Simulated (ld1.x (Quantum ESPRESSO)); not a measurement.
## Ta: pseudopotential generation

System: tantalum (Ta, Z = 73), core [Kr] 4d10, reference valence 4f14 5s2 5p6 5d3 6s2 6p0, valence charge 27.
Method: ultrasoft potential, LDA (PZ), scalar-relativistic, made with ld1.x (Quantum ESPRESSO) 7.5.

**Input**
```
 &input
   title='Ta', zed=73., rel=1, dft='PZ', iswitch=3,
   config='[Xe] 4f14 5d3 6s2 6p0',
   nld=4, rlderiv=2.40, eminld=-7.0, emaxld=5.0, deld=0.02
 /
 &inputp
   pseudotype=3, tm=.true., lloc=-1, rcloc=0.55,
   nlcc=.true., rcore=0.35,
   which_augfun='PSQ', rmatch_augfun=0.35,
   file_pseudopw='Ta.UPF', file_wfcaegen='ae.wfc', file_wfcncgen='nc.wfc', file_beta='beta', file_chi='chi', file_wfcusgen='us.wfc'
 /
8
5S  1  0   2.00   0.00  1.60  2.15  0.0
6S  2  0   2.00   0.00  1.60  2.15  0.0
5P  2  1   6.00   0.00  0.45  0.60  0.0
6P  3  1   0.00   0.00  0.45  0.60  0.0
5D  3  2   3.00   0.00  1.65  2.20  0.0
5D  3  2   0.00   4.60  1.65  2.20  0.0
4F  4  3  14.00   0.00  1.00  1.10  0.0
4F  4  3   0.00  -1.00  1.00  1.10  0.0
 &test
   configts(1)='4f14 5s2 5p6 5d3 6s2 6p0'
 /
```

Hardware: 1 CPU thread, shared host.

Launched with:
```bash
ld1.x < Ta.in > Ta.out
```

**The program's output**
```
     Program LD1 v.7.5
     --------------------------- All-electron run ----------------------------

     Ta
     scalar relativistic calculation

     atomic number is 73.00
     dft =PZ   lsd =0 sic =0 latt =0  beta=0.20 tr2=1.0E-14
     Exchange-correlation= PZ
                           (   1   1   0   0   0   0   0)
     mesh =1273 r(mesh) = 100.43799 a.u. xmin = -7.00 dx = 0.01250
     1 Ry =  13.60569312 eV, c = 137.03599908

     n l     nl                  e(Ry)          e(Ha)          e(eV)
     1 0     1S 1( 2.00)     -4947.5413     -2473.7707    -67314.7290
     2 0     2S 1( 2.00)      -850.1251      -425.0626    -11566.5414
     2 1     2P 1( 6.00)      -745.2664      -372.6332    -10139.8659
     3 0     3S 1( 2.00)      -194.7102       -97.3551     -2649.1678
     3 1     3P 1( 6.00)      -163.5280       -81.7640     -2224.9112
     4 0     4S 1( 2.00)       -39.6484       -19.8242      -539.4444
     4 1     4P 1( 6.00)       -29.4150       -14.7075      -400.2117
     3 2     3D 1(10.00)      -127.0844       -63.5422     -1729.0709
     5 0     5S 1( 2.00)        -5.3793        -2.6896       -73.1890
     5 1     5P 1( 6.00)        -2.9075        -1.4537       -39.5579
     4 2     4D 1(10.00)       -16.3170        -8.1585      -222.0035
     4 3     4F 1(14.00)        -1.8323        -0.9162       -24.9300
     5 2     5D 1( 3.00)        -0.2782        -0.1391        -3.7851
     6 0     6S 1( 2.00)        -0.4131        -0.2065        -5.6204
     6 1     6P 1( 0.00)        -0.1089        -0.0545        -1.4821

     final scf error:  9.2E-15 reached in  30 iterations

     Etot =  -31190.698092 Ry,  -15595.349046 Ha, -424371.066530 eV

     Ekin =   34267.250156 Ry,   17133.625078 Ha,  466229.689786 eV
     Encl =  -77054.293782 Ry,  -38527.146891 Ha,-1048377.075013 eV
     Eh   =   12208.123594 Ry,    6104.061797 Ha,  166099.983224 eV
     Exc  =    -611.778059 Ry,    -305.889029 Ha,   -8323.664526 eV

     normalization and overlap integrals

     s(1S/1S) =  1.000000  <r> =   0.0187  <r2> =    0.0005  r(max) =   0.0116
     s(2S/2S) =  1.000000  <r> =   0.0790  <r2> =    0.0074  r(max) =   0.0670
     s(2P/2P) =  1.000000  <r> =   0.0706  <r2> =    0.0061  r(max) =   0.0549
     s(3S/3S) =  1.000000  <r> =   0.2050  <r2> =    0.0480  r(max) =   0.1891
     s(3P/3P) =  1.000000  <r> =   0.2050  <r2> =    0.0487  r(max) =   0.1868
     s(4S/4S) =  1.000000  <r> =   0.4590  <r2> =    0.2379  r(max) =   0.4315
     s(4P/4P) =  1.000000  <r> =   0.4880  <r2> =    0.2710  r(max) =   0.4480
     s(3D/3D) =  1.000000  <r> =   0.1857  <r2> =    0.0404  r(max) =   0.1510
     s(5S/5S) =  1.000000  <r> =   1.0994  <r2> =    1.3600  r(max) =   0.9847
     s(5P/5P) =  1.000000  <r> =   1.2943  <r2> =    1.9046  r(max) =   1.1298
     s(4D/4D) =  1.000000  <r> =   0.5233  <r2> =    0.3177  r(max) =   0.4593
     s(4F/4F) =  1.000000  <r> =   0.6394  <r2> =    0.5210  r(max) =   0.4424
     s(5D/5D) =  1.000000  <r> =   2.2477  <r2> =    6.2458  r(max) =   1.5833
     s(6S/6S) =  1.000000  <r> =   3.2782  <r2> =   12.2671  r(max) =   2.7443
     s(6P/6P) =  1.000000  <r> =   4.8420  <r2> =   27.3461  r(max) =   3.8944

     ------------------------ End of All-electron run ------------------------

     --------------------- Generating US pseudopotential ---------------------

      Generating local potential from pseudized AE potential:
      Matching radius rcloc =   0.5500

      Local pseudo, rcloc= 0.554 Estimated cut-off energy=    79.95 Ry

      Computing core charge for nlcc:

       r > 0.35 : true rho core
       r < 0.35 : rho core = a sin(br)/r    a= 125.67  b=   4.91

      Integrated core pseudo-charge :  22.18
      Wfc-us  5S rcutus= 2.137  Estimated cut-off energy=    12.68 Ry
      Wfc-us  6S rcutus= 2.137  Estimated cut-off energy=    25.86 Ry
      Wfc-us  5P rcutus= 0.597  Estimated cut-off energy=   349.86 Ry
      l=   1 integral=    0.000004252 r(ikk)     0.676745878

 %%%%%%%%%%%%%%%%%%%%%%%%%%%%%%%%%%%%%%%%%%%%%%%%%%%%%%%%%%%%%%%%%%%%%%%%%%%%%%
     Error in routine compute_chi (1):
     chi too large beyond r_c
 %%%%%%%%%%%%%%%%%%%%%%%%%%%%%%%%%%%%%%%%%%%%%%%%%%%%%%%%%%%%%%%%%%%%%%%%%%%%%%

     stopping ...
```

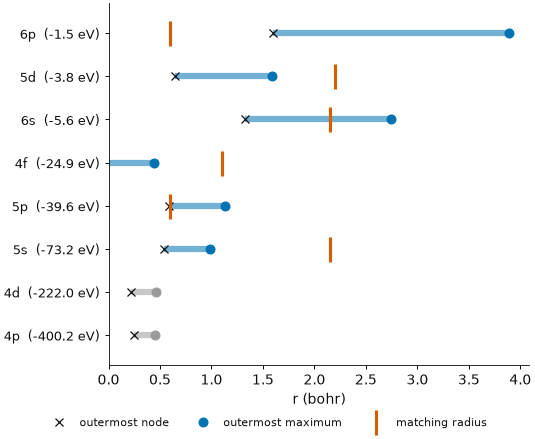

**Figure 1.** Outer shells of the all-electron reference atom: each bar runs from the outermost node (or the nucleus) to the outermost maximum of u(r); the tick is the radius chosen for the pseudo-wave. Shells without a tick have no pseudo-wave of their own. Levels, nodes and maxima are from ld1.x, scalar-relativistic.

- Radii against the shells: 5s: 2.15 bohr, outside the maximum; 5p: 0.60 bohr, between node and maximum; 4f: 1.10 bohr, outside the maximum; 6s: 2.15 bohr, between node and maximum; 5d: 2.20 bohr, outside the maximum; 6p: 0.60 bohr, inside the outermost node.

**Outcome**

```
quantity                value
 outcome  ended with an error
```

**Diagnosis**

The generator stopped with the message “compute_chi: chi too large beyond r_c”. In words: the function χ = (ε − T − V_loc)φ does not vanish beyond the cutoff radius.

The calculation behind this lasted 0.15 s of wall time on one thread (processor not recorded).
